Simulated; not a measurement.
Geometry relaxation of CH5FOSn

System: CH5FOSn.
Method: PBE/def2-SVP, RKS, core potentials def2-SVP.

The geometry comes from this level: PBE0-D4/def2-TZVP. Figures and captions count atoms from 1; the log counts them from 0 in places.

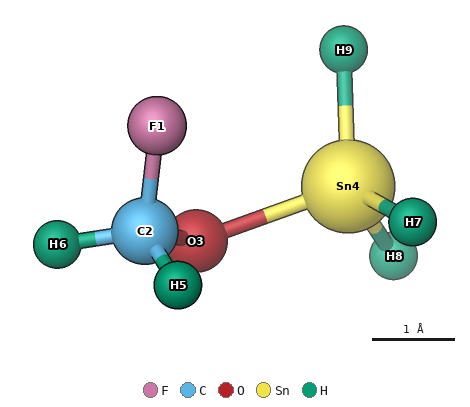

Figure 1. The structure as given in the input (ball-and-stick view, seen at a tilt; atoms are numbered from 1 in the order of the input). Sticks mark near contacts.

Input
```yaml
crystal:
  periodic: [false, false, false]
  atoms:
    - {symbol: F, position_ang: [-0.596800, 1.754200, 0.031500]}
    - {symbol: C, position_ang: [-1.291500, 0.566100, 0.277800]}
    - {symbol: O, position_ang: [-0.736000, -0.463400, -0.405000]}
    - {symbol: Sn, position_ang: [1.239300, -0.701500, -0.319700]}
    - {symbol: H, position_ang: [-1.258800, 0.434000, 1.369300]}
    - {symbol: H, position_ang: [-2.319100, 0.724600, -0.066100]}
    - {symbol: H, position_ang: [1.690100, -0.390300, 1.294800]}
    - {symbol: H, position_ang: [1.407800, -2.333100, -0.765300]}
    - {symbol: H, position_ang: [1.953500, 0.363100, -1.434400]}
basis:
  gaussian: {orbitals: def2-SVP}
total_charge: 0
hamiltonian: {xc: {name: PBE}}
relax: {f_tol: 0.002}
output: {orbitals: {seedname: orbitals}}
```

Hardware: 1 thread of Arm Neoverse V2, 24 GiB of memory available, shared host.

Run as:
```bash
dft run run.yaml --threads 1 --pin off --max-ram 3480MiB --events-out events.jsonl --progress --plain --runs-dir runs
```

Log
```
The last accepted step is kept in runs//last_step.txt (removed where the run ends without a failure and the disk answers)
Functional definition: PBE
  name "PBE"
  parameter kappa = 0.804
  parameter beta = 0.06672455060314922
  exchange = pbe_x(kappa = kappa, mu = beta*pi^2/3)
  correlation = pbe_c(beta = beta)
1030 factors; their error is unknown
mean field evaluation 1: about -11696.7471 eV, gradient 5.2e1 eV
mean field evaluation 2: about -11657.6668 eV, gradient 1.4e2 eV
mean field evaluation 4: about -11701.8544 eV, gradient 1.3e1 eV
mean field evaluation 8: about -11702.1261 eV, gradient 1.8e-1 eV
mean field evaluation 16: about -11702.0929 eV, gradient 3.8e-5 eV
mean field -11702.09285992 eV, -430.0439806388 hartree, gradient 3.8e-5 eV, S^2 0.000000; 0 other end points of the search recorded, 0 dependent functions left out
the calculation of the forces begins
reference -11702.09289952 eV, -430.0439820939 hartree; 25, 25 occupied and 68, 68 virtual orbitals, 1030 factors
relax step   1: F+E_penalty+E_count = -11702.09285992 eV  Δ(F+E_penalty+E_count) = +0.000e0 eV  max|allowed force component| = 8.216e-1 eV/Å  Δτ_max = 0.0000 Å  (25 SCF iters, accepted)
these checks for a lower state are left out or cut short: starts, cluster_reference, orbital_swaps, neighbouring_geometries, increment
1030 factors; their error is unknown
mean field -11702.14564213 eV, -430.0459203490 hartree, gradient 1.3e-5 eV, S^2 0.000000; 0 other end points of the search recorded, 0 dependent functions left out
the calculation of the forces begins
reference -11702.14568200 eV, -430.0459218143 hartree; 25, 25 occupied and 68, 68 virtual orbitals, 1030 factors
relax step   2: F+E_penalty+E_count = -11702.14564213 eV  Δ(F+E_penalty+E_count) = -5.278e-2 eV  max|allowed force component| = 2.414e-1 eV/Å  Δτ_max = 0.0628 Å  (29 SCF iters, accepted)
these checks for a lower state are left out or cut short: starts, cluster_reference, orbital_swaps, neighbouring_geometries, increment
1030 factors; their error is unknown
mean field -11702.15160228 eV, -430.0461393805 hartree, gradient 1.2e-5 eV, S^2 0.000000; 0 other end points of the search recorded, 0 dependent functions left out
the calculation of the forces begins
reference -11702.15164207 eV, -430.0461408428 hartree; 25, 25 occupied and 68, 68 virtual orbitals, 1030 factors
relax step   3: F+E_penalty+E_count = -11702.15160228 eV  Δ(F+E_penalty+E_count) = -5.960e-3 eV  max|allowed force component| = 3.910e-2 eV/Å  Δτ_max = 0.0204 Å  (29 SCF iters, accepted)
these checks for a lower state are left out or cut short: starts, cluster_reference, orbital_swaps, neighbouring_geometries, increment
1030 factors; their error is unknown
mean field evaluation 32: about -11702.1847 eV, gradient 8.0e-1 eV
mean field -11702.15225930 eV, -430.0461635255 hartree, gradient 1.2e-5 eV, S^2 0.000000; 0 other end points of the search recorded, 0 dependent functions left out
the calculation of the forces begins
reference -11702.15229907 eV, -430.0461649871 hartree; 25, 25 occupied and 68, 68 virtual orbitals, 1030 factors
relax step   4: F+E_penalty+E_count = -11702.15225930 eV  Δ(F+E_penalty+E_count) = -6.570e-4 eV  max|allowed force component| = 3.882e-2 eV/Å  Δτ_max = 0.0161 Å  (28 SCF iters, accepted)
these checks for a lower state are left out or cut short: starts, cluster_reference, orbital_swaps, neighbouring_geometries, increment
1030 factors; their error is unknown
mean field -11702.15264756 eV, -430.0461777939 hartree, gradient 1.2e-5 eV, S^2 0.000000; 0 other end points of the search recorded, 0 dependent functions left out
the calculation of the forces begins
reference -11702.15268729 eV, -430.0461792540 hartree; 25, 25 occupied and 68, 68 virtual orbitals, 1030 factors
relax step   5: F+E_penalty+E_count = -11702.15264756 eV  Δ(F+E_penalty+E_count) = -3.883e-4 eV  max|allowed force component| = 3.288e-2 eV/Å  Δτ_max = 0.0242 Å  (28 SCF iters, accepted)
these checks for a lower state are left out or cut short: starts, cluster_reference, orbital_swaps, neighbouring_geometries, increment
1030 factors; their error is unknown
mean field -11702.15282599 eV, -430.0461843509 hartree, gradient 1.2e-5 eV, S^2 0.000000; 0 other end points of the search recorded, 0 dependent functions left out
the calculation of the forces begins
reference -11702.15286573 eV, -430.0461858113 hartree; 25, 25 occupied and 68, 68 virtual orbitals, 1030 factors
relax step   6: F+E_penalty+E_count = -11702.15282599 eV  Δ(F+E_penalty+E_count) = -1.784e-4 eV  max|allowed force component| = 7.245e-3 eV/Å  Δτ_max = 0.0112 Å  (29 SCF iters, accepted)
these checks for a lower state are left out or cut short: starts, cluster_reference, orbital_swaps, neighbouring_geometries, increment
1030 factors; their error is unknown
mean field -11702.15286552 eV, -430.0461858037 hartree, gradient 1.1e-5 eV, S^2 0.000000; 0 other end points of the search recorded, 0 dependent functions left out
the calculation of the forces begins
reference -11702.15290528 eV, -430.0461872649 hartree; 25, 25 occupied and 68, 68 virtual orbitals, 1030 factors
relax step   7: F+E_penalty+E_count = -11702.15286552 eV  Δ(F+E_penalty+E_count) = -3.953e-5 eV  max|allowed force component| = 1.420e-2 eV/Å  Δτ_max = 0.0196 Å  (28 SCF iters, accepted)
these checks for a lower state are left out or cut short: starts, cluster_reference, orbital_swaps, neighbouring_geometries, increment
1030 factors; their error is unknown
mean field evaluation 64: about -11702.1529 eV, gradient 3.4e-4 eV
mean field -11702.15289031 eV, -430.0461867149 hartree, gradient 1.2e-5 eV, S^2 0.000000; 0 other end points of the search recorded, 0 dependent functions left out
the calculation of the forces begins
reference -11702.15293008 eV, -430.0461881765 hartree; 25, 25 occupied and 68, 68 virtual orbitals, 1030 factors
relax step   8: F+E_penalty+E_count = -11702.15289031 eV  Δ(F+E_penalty+E_count) = -2.480e-5 eV  max|allowed force component| = 8.810e-3 eV/Å  Δτ_max = 0.0075 Å  (29 SCF iters, accepted)
these checks for a lower state are left out or cut short: starts, cluster_reference, orbital_swaps, neighbouring_geometries, increment
1030 factors; their error is unknown
mean field -11702.15291213 eV, -430.0461875167 hartree, gradient 2.1e-5 eV, S^2 0.000000; 0 other end points of the search recorded, 0 dependent functions left out
the calculation of the forces begins
reference -11702.15295189 eV, -430.0461889778 hartree; 25, 25 occupied and 68, 68 virtual orbitals, 1030 factors
relax step   9: F+E_penalty+E_count = -11702.15291213 eV  Δ(F+E_penalty+E_count) = -2.182e-5 eV  max|allowed force component| = 4.240e-3 eV/Å  Δτ_max = 0.0042 Å  (20 SCF iters, accepted)
these checks for a lower state are left out or cut short: starts, cluster_reference, orbital_swaps, neighbouring_geometries, increment
1030 factors; their error is unknown
mean field -11702.15291420 eV, -430.0461875927 hartree, gradient 2.3e-5 eV, S^2 0.000000; 0 other end points of the search recorded, 0 dependent functions left out
the calculation of the forces begins
reference -11702.15295396 eV, -430.0461890538 hartree; 25, 25 occupied and 68, 68 virtual orbitals, 1030 factors
relax step  10: F+E_penalty+E_count = -11702.15291420 eV  Δ(F+E_penalty+E_count) = -2.070e-6 eV  max|allowed force component| = 5.838e-4 eV/Å  Δτ_max = 0.0009 Å  (20 SCF iters, accepted)
1030 factors; their error is unknown
mean field evaluation 96: about -11702.1529 eV, gradient 3.9e-5 eV
```

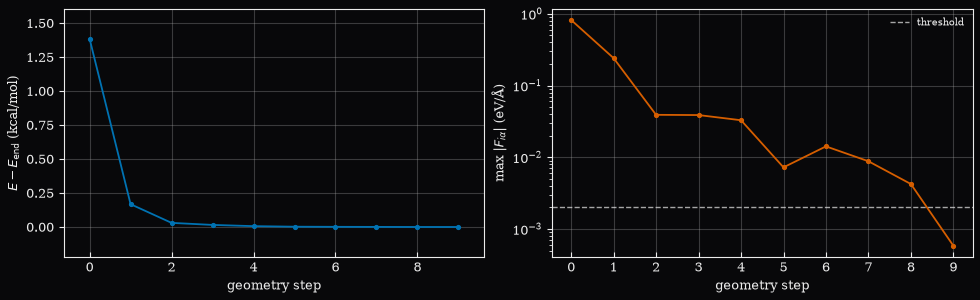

Figure 2. Progress of the relaxation, step by step (the first geometry is step 0 here and step 1 in the log).

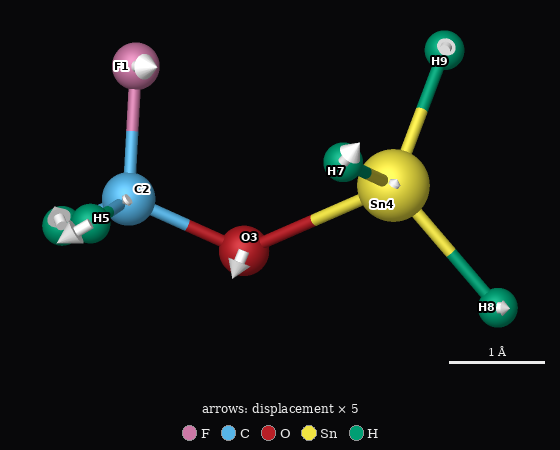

Figure 3. The starting structure with the displacements as white arrows, magnified 5 times (ball-and-stick view, seen at a tilt). The two geometries are laid on each other by the best rigid fit. The energy falls by 1.38 kcal/mol in 9 geometry steps. The largest force component goes from 0.82 to 0.00058 eV/Å. H5 moves most after the best rigid fit: 0.084 Å. By element the largest moves are H 0.084 Å, F 0.074 Å, O 0.064 Å, C 0.017 Å, Sn 0.017 Å. Among the contacts that change: O3–Sn4 1.991 → 2.047 Å, Sn4–H7 1.705 → 1.729 Å, Sn4–H8 1.700 → 1.722 Å, C2–H5 1.100 → 1.122 Å. Among the angles that change: C2–O3–Sn4 118.4° → 116.1°. (Atoms are counted from 1 in the order of the input.)

```
mean field -11702.15291420 eV, -430.0461875927 hartree, gradient 2.3e-5 eV, S^2 0.000000; 1 other end points of the search recorded, 0 dependent functions left out
the calculation of the forces begins
reference -11702.15295396 eV, -430.0461890538 hartree; 25, 25 occupied and 68, 68 virtual orbitals, 1030 factors
Total energy: -11702.15295396 eV, -430.0461890538 hartree
Atom 0 at    -0.536407     1.725079     0.062617 Å, force     0.000195    -0.000060     0.000139 eV/Å
Atom 1 at    -1.308507     0.564483     0.279442 Å, force    -0.000214    -0.000174     0.000017 eV/Å
Atom 2 at    -0.782865    -0.503326    -0.387026 Å, force     0.000410     0.000084     0.000021 eV/Å
Atom 3 at     1.254462    -0.694202    -0.320006 Å, force    -0.000026    -0.000055    -0.000084 eV/Å
Atom 4 at    -1.339556     0.432824     1.392831 Å, force     0.000241     0.000145    -0.000268 eV/Å
Atom 5 at    -2.334641     0.773176    -0.107157 Å, force    -0.000584     0.000110     0.000110 eV/Å
Atom 6 at     1.752583    -0.374341     1.304298 Å, force    -0.000094     0.000052     0.000035 eV/Å
Atom 7 at     1.430163    -2.347616    -0.769649 Å, force     0.000067     0.000011    -0.000031 eV/Å
Atom 8 at     1.953268     0.377621    -1.472450 Å, force     0.000006    -0.000113     0.000060 eV/Å
Dipole moment:     0.221305    -0.160275     0.122320 e Å
```

Trajectory as extended XYZ (Å, eV, eV/Å), 10 frames, from step=1 to step=10
```
9
Properties=species:S:1:pos:R:3:forces:R:3 step=1 energy=-11702.09286
F    -0.5968    1.7542    0.0315    0.2100   0.3935  -0.0498
C    -1.2915    0.5661    0.2778    0.3713   0.1587  -0.1846
O    -0.7360   -0.4634   -0.4050   -0.8216  -0.3862  -0.3269
Sn    1.2393   -0.7015   -0.3197    0.6716  -0.0399   0.0251
H    -1.2588    0.4340    1.3693   -0.0756  -0.0964   0.6866
H    -2.3191    0.7246   -0.0661   -0.6664   0.0203  -0.1691
H     1.6901   -0.3903    1.2948    0.1188   0.0517   0.3150
H     1.4078   -2.3331   -0.7653    0.0297  -0.2892  -0.0833
H     1.9535    0.3631   -1.4344    0.1622   0.1875  -0.2129
9
Properties=species:S:1:pos:R:3:forces:R:3 step=2 energy=-11702.14564
F    -0.6098    1.7666    0.0353    0.0776   0.1173  -0.0128
C    -1.3142    0.5765    0.2794    0.1707   0.0268  -0.0238
O    -0.7656   -0.4661   -0.4036   -0.1086  -0.1570  -0.1297
Sn    1.2558   -0.7027   -0.3222    0.2414  -0.0026   0.0444
H    -1.2956    0.4414    1.3858   -0.0277  -0.0099   0.2093
H    -2.3556    0.7356   -0.0683   -0.2028  -0.0010  -0.0681
H     1.7468   -0.3969    1.3208   -0.0469  -0.0215  -0.1398
H     1.4209   -2.3649   -0.7803   -0.0287   0.1189   0.0327
H     2.0058    0.3642   -1.4640   -0.0749  -0.0711   0.0878
9
Properties=species:S:1:pos:R:3:forces:R:3 step=3 energy=-11702.15160
F    -0.5910    1.7588    0.0343    0.0391   0.0302   0.0022
C    -1.3071    0.5727    0.2772   -0.0180  -0.0348  -0.0013
O    -0.7688   -0.4776   -0.4072   -0.0310  -0.0190  -0.0115
Sn    1.2611   -0.7011   -0.3192    0.0232   0.0114  -0.0044
H    -1.2963    0.4376    1.3902   -0.0029   0.0142   0.0152
H    -2.3529    0.7387   -0.0749   -0.0109   0.0032  -0.0005
H     1.7441   -0.3909    1.3133   -0.0073  -0.0048  -0.0138
H     1.4107   -2.3559   -0.7753    0.0148   0.0150   0.0034
H     1.9887    0.3713   -1.4556   -0.0069  -0.0154   0.0108
9
Properties=species:S:1:pos:R:3:forces:R:3 step=4 energy=-11702.15226
F    -0.5773    1.7513    0.0380    0.0191   0.0097  -0.0025
C    -1.3073    0.5716    0.2782   -0.0289  -0.0388   0.0102
O    -0.7757   -0.4844   -0.4036   -0.0004   0.0023   0.0013
Sn    1.2578   -0.6999   -0.3207   -0.0098   0.0118   0.0031
H    -1.3027    0.4390    1.3926    0.0008   0.0081  -0.0170
H    -2.3511    0.7470   -0.0782    0.0187   0.0076   0.0052
H     1.7383   -0.3888    1.3101    0.0014   0.0027   0.0096
H     1.4235   -2.3517   -0.7753    0.0010  -0.0126  -0.0029
H     1.9829    0.3696   -1.4582   -0.0020   0.0092  -0.0070
9
Properties=species:S:1:pos:R:3:forces:R:3 step=5 energy=-11702.15265
F    -0.5571    1.7387    0.0425    0.0025  -0.0001  -0.0035
C    -1.3054    0.5679    0.2781   -0.0304  -0.0329   0.0029
O    -0.7817   -0.4943   -0.4006    0.0089   0.0210   0.0184
Sn    1.2544   -0.6971   -0.3207   -0.0114   0.0012  -0.0018
H    -1.3087    0.4369    1.3929    0.0012   0.0010  -0.0212
H    -2.3447    0.7572   -0.0844    0.0232   0.0106   0.0058
H     1.7337   -0.3821    1.3098    0.0037   0.0015   0.0062
H     1.4282   -2.3491   -0.7733    0.0017  -0.0074  -0.0019
H     1.9699    0.3755   -1.4614    0.0006   0.0050  -0.0050
9
Properties=species:S:1:pos:R:3:forces:R:3 step=6 energy=-11702.15283
F    -0.5488    1.7331    0.0473   -0.0029  -0.0072   0.0000
C    -1.3066    0.5659    0.2784    0.0035   0.0044   0.0008
O    -0.7828   -0.4987   -0.3946    0.0040   0.0002   0.0015
Sn    1.2537   -0.6960   -0.3200    0.0013   0.0001  -0.0023
H    -1.3183    0.4366    1.3924   -0.0034  -0.0013   0.0014
H    -2.3407    0.7636   -0.0921   -0.0017   0.0036  -0.0019
H     1.7397   -0.3804    1.3089    0.0011   0.0004   0.0001
H     1.4297   -2.3484   -0.7731   -0.0004   0.0003   0.0002
H     1.9627    0.3780   -1.4643   -0.0015  -0.0007   0.0001
9
Properties=species:S:1:pos:R:3:forces:R:3 step=7 energy=-11702.15287
F    -0.5419    1.7283    0.0594    0.0091   0.0118   0.0037
C    -1.3084    0.5657    0.2798   -0.0049  -0.0122  -0.0090
O    -0.7804   -0.5011   -0.3868   -0.0069  -0.0026   0.0010
Sn    1.2566   -0.6958   -0.3205   -0.0142   0.0062   0.0041
H    -1.3377    0.4350    1.3933    0.0070  -0.0001   0.0008
H    -2.3363    0.7698   -0.1048    0.0016  -0.0031  -0.0016
H     1.7514   -0.3768    1.3049    0.0050  -0.0009   0.0005
H     1.4291   -2.3493   -0.7714    0.0017   0.0036   0.0002
H     1.9561    0.3778   -1.4710    0.0015  -0.0027   0.0003
9
Properties=species:S:1:pos:R:3:forces:R:3 step=8 energy=-11702.15289
F    -0.5365    1.7246    0.0629    0.0034   0.0036   0.0022
C    -1.3092    0.5645    0.2793   -0.0088   0.0005  -0.0002
O    -0.7830   -0.5036   -0.3864   -0.0014   0.0009   0.0048
Sn    1.2542   -0.6936   -0.3188    0.0086  -0.0055  -0.0075
H    -1.3421    0.4330    1.3927    0.0023   0.0007  -0.0020
H    -2.3349    0.7738   -0.1085    0.0029  -0.0029   0.0000
H     1.7575   -0.3752    1.3042   -0.0056   0.0014   0.0006
H     1.4294   -2.3466   -0.7701   -0.0004  -0.0015   0.0016
H     1.9531    0.3769   -1.4724   -0.0011   0.0028   0.0005
9
Properties=species:S:1:pos:R:3:forces:R:3 step=9 energy=-11702.15291
F    -0.5361    1.7249    0.0631   -0.0010   0.0004  -0.0015
C    -1.3088    0.5646    0.2794    0.0042  -0.0026   0.0033
O    -0.7829   -0.5036   -0.3863   -0.0001  -0.0001  -0.0025
Sn    1.2545   -0.6942   -0.3201   -0.0001   0.0007   0.0016
H    -1.3402    0.4330    1.3929   -0.0029   0.0010  -0.0016
H    -2.3346    0.7734   -0.1080    0.0006   0.0006   0.0016
H     1.7533   -0.3746    1.3041   -0.0003   0.0002  -0.0001
H     1.4304   -2.3476   -0.7697   -0.0005  -0.0001  -0.0004
H     1.9529    0.3778   -1.4726   -0.0001  -0.0001  -0.0003
9
Properties=species:S:1:pos:R:3:forces:R:3 step=10 energy=-11702.15291
F    -0.5364    1.7251    0.0626    0.0002  -0.0001   0.0001
C    -1.3085    0.5645    0.2794   -0.0002  -0.0002   0.0000
O    -0.7829   -0.5033   -0.3870    0.0004   0.0001   0.0000
Sn    1.2545   -0.6942   -0.3200    0.0000  -0.0001  -0.0001
H    -1.3396    0.4328    1.3928    0.0002   0.0001  -0.0003
H    -2.3346    0.7732   -0.1072   -0.0006   0.0001   0.0001
H     1.7526   -0.3743    1.3043   -0.0001   0.0001   0.0000
H     1.4302   -2.3476   -0.7696    0.0001   0.0000   0.0000
H     1.9533    0.3776   -1.4725    0.0000  -0.0001   0.0001
```

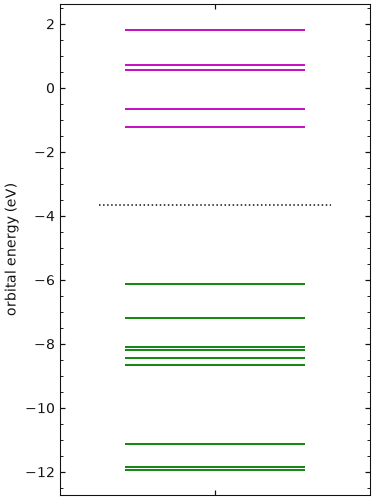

Figure 4. Orbital energies near the frontier; the dotted line parts filled from empty levels, and levels within 0.02 eV of each other stand side by side. Highest filled −6.12 eV, lowest empty −1.21 eV, 4.91 eV apart.

Key numbers

- outcome: converged
- total energy: −430.046189 hartree
- basis functions: 93
- largest force: 0.001 eV/Å
- SCF solution under orbital rotations: stable
- HOMO: −6.12 eV
- LUMO: −1.21 eV
- dipole moment: 1.44 D
- wall time: 28 s
- peak memory: 0.15 GiB
